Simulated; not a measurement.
Single-point calculation of C4H8S2 (charge +1)

C4H8S2 (1,3-dithiane), charge +1, multiplicity 2, computed with HF/STO-3G, UHF.

The geometry is that of the parent species in another charge or spin state. The geometry comes from this level: PBE0-D4/def2-TZVP.

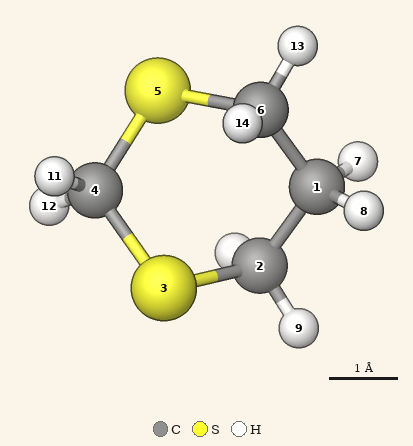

The structure as given in the input (ball-and-stick view, seen at a tilt; atoms are numbered from 1 in the order of the input). Bond lengths as drawn: C–C 1.53 Å, C–H 1.09 Å and C–S 1.80 to 1.81 Å.

## Input file
```yaml
basis:
  gaussian:
    orbitals: STO-3G
crystal:
  periodic: [false, false, false]
  atoms:
    - {symbol: C, position_ang: [0.200700, 1.300440, 0.332340]}
    - {symbol: C, position_ang: [-0.573850, 0.859700, -0.905910]}
    - {symbol: S, position_ang: [0.162040, -0.585950, -1.695790]}
    - {symbol: C, position_ang: [-0.284080, -1.847070, -0.472420]}
    - {symbol: S, position_ang: [-0.446170, -1.239960, 1.227590]}
    - {symbol: C, position_ang: [0.725270, 0.130620, 1.159440]}
    - {symbol: H, position_ang: [-0.457220, 1.922660, 0.947630]}
    - {symbol: H, position_ang: [1.051620, 1.921570, 0.034450]}
    - {symbol: H, position_ang: [-0.586050, 1.643760, -1.664650]}
    - {symbol: H, position_ang: [-1.610780, 0.626060, -0.660090]}
    - {symbol: H, position_ang: [0.491120, -2.613000, -0.533970]}
    - {symbol: H, position_ang: [-1.244620, -2.301280, -0.722250]}
    - {symbol: H, position_ang: [0.903460, 0.426390, 2.194490]}
    - {symbol: H, position_ang: [1.668560, -0.243920, 0.759150]}
total_charge: 1
magnetization:
  spin_polarized: true
  initial_magnetization: 1
hamiltonian:
  xc: hf
accuracy: high
output:
  orbitals: {seedname: orbitals}
```

Launch command:
```bash
dft run input.yaml --threads 1 --pin off --max-ram 3480MiB --events-out events.jsonl --progress --plain --runs-dir runs
```

## Output
```
Functional definition: HF
  name "HF"
  exchange = exact_x
  correlation = 0
1055 factors; integrals over basis functions are off by at most 4.8e-9 eV
mean field evaluation 1: about -25589.2396 eV, gradient 1.2e1 eV
mean field evaluation 2: about -25589.5947 eV, gradient 1.2e1 eV
mean field evaluation 4: about -25590.9100 eV, gradient 1.3e0 eV
mean field evaluation 8: about -25590.9558 eV, gradient 1.8e-1 eV
mean field evaluation 16: about -25591.4587 eV, gradient 1.7e0 eV
mean field evaluation 32: about -25590.3507 eV, gradient 1.1e0 eV
mean field -25591.52763496 eV, -940.4712940244 hartree, gradient 1.9e-8 eV, S^2 0.759632; 1 other end points of the search recorded, 0 dependent functions left out
reference -25591.52763496 eV, -940.4712940244 hartree; 32, 31 occupied and 14, 15 virtual orbitals, 1055 factors
Total energy: -25591.52763496 eV, -940.4712940244 hartree
```

## Key numbers

| quantity | value |
| --- | --- |
| outcome | converged |
| total energy | −940.471294 hartree |
| basis functions | 46 |
| ⟨S²⟩ | 0.760 |
| SCF solution under orbital rotations | stable |
| HOMO (either spin) | −12.16 eV |
| LUMO (either spin) | −3.76 eV |
| hardware | 1 thread of Arm Neoverse V1, 24 GiB of memory available, shared host |
| wall time | 4.2 s |
| peak memory | 0.14 GiB |
